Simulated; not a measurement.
# LaH3O3: from the listed structure to its properties, part 4 of 4

Aim: for LaH3O3, relax cell and atoms and see whether it has a gap, which orbitals make up the states near it and how charge is shared.

DFT r2SCAN, scalar-relativistic, plane waves, PAW. The steps go on from the part before.

### Step 5. Bands, states and charges

The input, input.yaml:

```yaml
crystal:
  lattice:
    - [6.5520865658, 0.0, 0.0]
    - [-3.2760432829, 5.6742734137, 0.0]
    - [0.0, 0.0, 3.840882557]
  atoms:
    - { symbol: La, position: [0.3333333333, 0.6666666667, 0.25] }
    - { symbol: La, position: [0.6666666667, 0.3333333333, 0.75] }
    - { symbol: H, position: [0.2761808308, 0.1439602241, 0.25] }
    - { symbol: H, position: [0.1322206067, 0.2761808308, 0.75] }
    - { symbol: H, position: [0.8560397759, 0.1322206067, 0.25] }
    - { symbol: H, position: [0.7238191692, 0.8560397759, 0.75] }
    - { symbol: H, position: [0.8677793933, 0.7238191692, 0.25] }
    - { symbol: H, position: [0.1439602241, 0.8677793933, 0.75] }
    - { symbol: O, position: [0.3913656307, 0.3094371901, 0.25] }
    - { symbol: O, position: [0.0819284407, 0.3913656307, 0.75] }
    - { symbol: O, position: [0.6905628099, 0.0819284407, 0.25] }
    - { symbol: O, position: [0.6086343693, 0.6905628099, 0.75] }
    - { symbol: O, position: [0.9180715593, 0.6086343693, 0.25] }
    - { symbol: O, position: [0.3094371901, 0.9180715593, 0.75] }
basis:
  ecutwfc: 500
kpoints:
  mp_grid: { grid: [6, 6, 6] }
  band_path:
    path:
      - [[0.0, 0.0, 0.0], [0.5, 0.0, 0.0], [0.33333333, 0.33333333, 0.0], [0.0, 0.0, 0.0], [0.0, 0.0, 0.5], [0.5, 0.0, 0.5], [0.33333333, 0.33333333, 0.5], [0.0, 0.0, 0.5]]
      - [[0.5, 0.0, 0.5], [0.5, 0.0, 0.0]]
      - [[0.33333333, 0.33333333, 0.5], [0.33333333, 0.33333333, 0.0]]
    npoints: 10
hamiltonian:
  xc: r2scan
scf:
  occupations: { method: gaussian, width: 0.02 }
  n_extra_bands: 35
output:
  forces: true
  stress: true
  eigenvalues: true
  populations: true
  dos: { projected: true, de: 0.02, nscf_kmesh: { grid: [9, 9, 9] } }
  bader: false
  write_density: true
  write_potential: true
  elf: true
  volumetric_format: npy
```

Run with:

```sh
dft run input.yaml --threads 4 --pin off --max-ram 10240MiB --backend cpu --events-out ev --progress --plain --runs-dir out
```

Log, shortened:

```text
Warning: RAYON_NUM_THREADS=4 ignored (pool sized by the plan → 4); use --threads N
La: projections on atomic orbitals take those of the free atom [Kr 4d10] 4f0 5s2 5p6 5d1 6s2, of charge +0.00 (hamiltonian.pseudopotentials.projection_atoms); the dataset's partial waves leave at most 1.9e-5 of an orbital's norm unspanned inside its sphere
scf.n_extra_bands = 35 over 32 filled bands (N_el = 64.0): the run solves 67 bands
[...]
Pseudopotentials: kind: paw
[...]
  P = ⅓ Tr σ = -0.0034 GPa (-0.034 kbar)
--- Band table (eV; the first three rows and the last of 32) ---
[...]
--- Löwdin populations: 14 sites ---
  site symbol       q [e]
     0     La      9.8376
     1     La      9.8376
     2      H      0.6421
     3      H      0.6421
     4      H      0.6421
     5      H      0.6421
     6      H      0.6421
     7      H      0.6421
     8      O      6.6878
     9      O      6.6878
    10      O      6.6878
    11      O      6.6878
    12      O      6.6878
    13      O      6.6878
  spilling = 0.005396 (of n_electrons = 64.000000)
```

Wall time 50 s (4 threads of Intel Xeon at 2.70GHz, shared host); peak memory 1.2 GiB.

Per atom:

```csv
atom,Löwdin electrons
La1,9.84
La2,9.84
H3,0.64
H4,0.64
H5,0.64
H6,0.64
H7,0.64
H8,0.64
O9,6.69
O10,6.69
O11,6.69
O12,6.69
O13,6.69
O14,6.69
```

The Löwdin counts miss 0.34 of the 64 electrons, which the atomic orbitals do not span, so they are no charges.

bands.tsv at the labelled points (eV, zero at the valence-band top; the bands nearest the gap):

```tsv
point	band 29	band 30	band 31	band 32	band 33	band 34	band 35	band 36
Γ	-1.25	-0.67	-0.67	0.00	4.28	5.52	5.82	5.82
M	-1.15	-0.69	-0.67	-0.42	5.00	5.66	5.67	5.79
K	-1.09	-0.66	-0.57	-0.57	5.04	5.67	5.67	5.79
Γ	-1.25	-0.67	-0.67	0.00	4.28	5.52	5.82	5.82
A	-0.88	-0.88	-0.88	-0.88	5.63	5.63	5.83	5.83
L	-0.75	-0.75	-0.69	-0.69	5.66	5.66	5.74	5.74
H	-0.89	-0.89	-0.71	-0.71	5.68	5.68	5.73	5.73
A	-0.88	-0.88	-0.88	-0.88	5.63	5.63	5.83	5.83
L	-0.75	-0.75	-0.69	-0.69	5.66	5.66	5.74	5.74
M	-1.15	-0.69	-0.67	-0.42	5.00	5.66	5.67	5.79
H	-0.89	-0.89	-0.71	-0.71	5.68	5.68	5.73	5.73
K	-1.09	-0.66	-0.57	-0.57	5.04	5.67	5.67	5.79
```

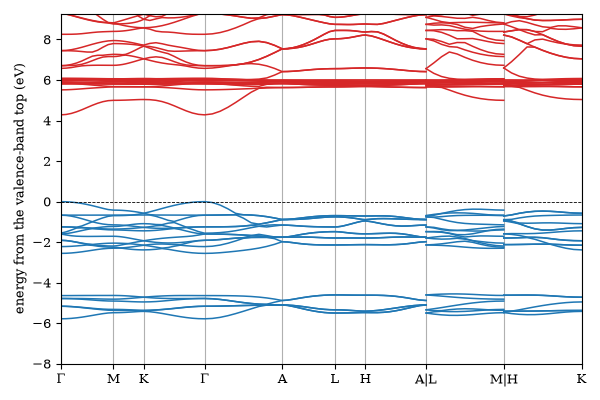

Bands along the path; filled bands blue, empty bands red. Deeper bands lie below the window drawn.

Counts of states by energy window (eV from the valence-band top), total and by projection:

| from | to | total | La 5d | La 4f | H 1s | O 2p |
| --- | --- | --- | --- | --- | --- | --- |
| -5 | -4 | 4.84 | 0.19 | 0.03 | 0.72 | 3.35 |
| -4 | -3 | 0.00 | 0.00 | 0.00 | 0.00 | 0.00 |
| -3 | -2 | 4.35 | 0.43 | 0.04 | 0.02 | 3.62 |
| -2 | -1 | 13.15 | 1.03 | 0.19 | 0.05 | 11.41 |
| -1 | 0 | 6.50 | 0.10 | 0.11 | 0.01 | 6.05 |
| 0 | 1 | 0.00 | 0.00 | 0.00 | 0.00 | 0.00 |
| 1 | 2 | 0.00 | 0.00 | 0.00 | 0.00 | 0.00 |
| 2 | 3 | 0.00 | 0.00 | 0.00 | 0.00 | 0.00 |
| 3 | 4 | 0.00 | 0.00 | 0.00 | 0.00 | 0.00 |
| 4 | 5 | 0.45 | 0.01 | 0.03 | 0.17 | 0.07 |
| 5 | 6 | 22.37 | 0.95 | 19.87 | 0.60 | 0.43 |
| 6 | 7 | 8.95 | 1.07 | 6.78 | 0.39 | 0.27 |
| 7 | 8 | 6.28 | 3.88 | 0.48 | 0.60 | 0.39 |
| 8 | 9 | 6.54 | 4.70 | 0.22 | 0.31 | 0.71 |
| 9 | 10 | 7.94 | 5.18 | 0.11 | 0.67 | 1.13 |

A further 35 or so states lie below the table's range.

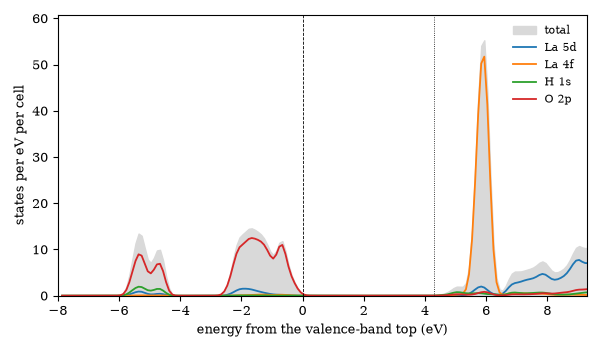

Total and projected density of states, smoothed over about 0.40 eV. The dotted line marks the lowest empty level found on the path.

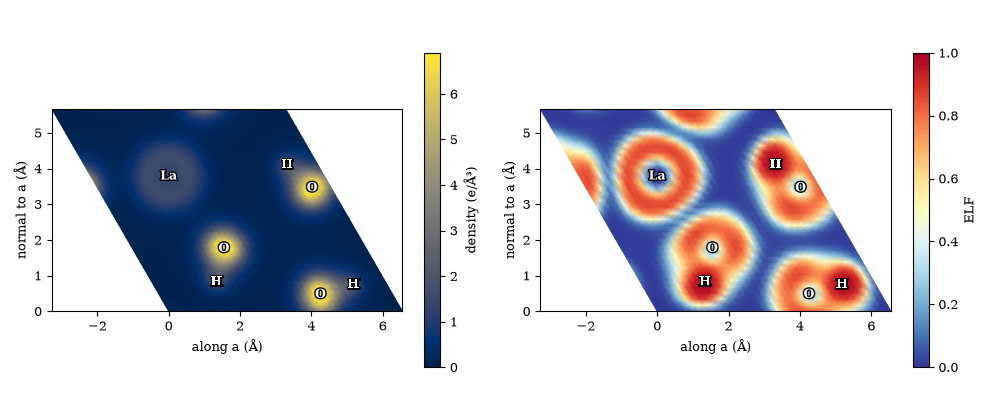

Density (left) and ELF (right) in a lattice plane of the grid's cell (edges 6.55 and 6.55 Å, at 0.250 of the third edge), which holds La and H and O. Only atoms in the plane are labelled. Both are smooth fields of the valence electrons: close to the nuclei they are not physical.

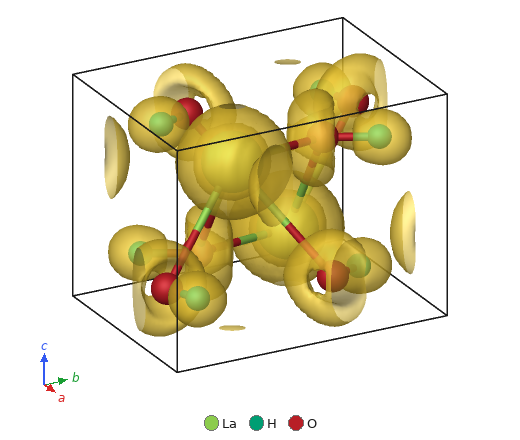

Surface of ELF = 0.81, drawn in one cell.

The highest ELF values outside the cores: 0.98 at H; 0.87 beside O, off the lines to its neighbours, 0.7 Å from O.

### Step 6. Outcome

The summary covers parts 1 to 4. Changes of volume or cell count from the first structure of part 1.

```
            quantity                                                                       value
        relaxed cell  a = 6.552 Å, b = 6.552 Å, c = 3.841 Å, α = 90.00°, β = 90.00°, γ = 120.00°
space group (0.01 Å)                                                            P6_3/m (No. 176)
              volume                                                               10.20 Å³/atom
                 gap                                                 4.28 eV, direct on the path
```

What this shows: The volume hardly moved (+0.2 %). It has a gap of 4.28 eV, with the valence top at Γ and the conduction bottom at Γ on the path. Of the projected weight, the top eV of the valence band is O 2p (94 %), and the lowest eV of the conduction band H 1s (44 %) and O 2p (18 %). Spin-orbit coupling is left out, which matters for the bands of La.

The gaps are Kohn-Sham values of a semilocal functional, not quasiparticle or optical gaps. Such gaps usually fall short of the measured ones.
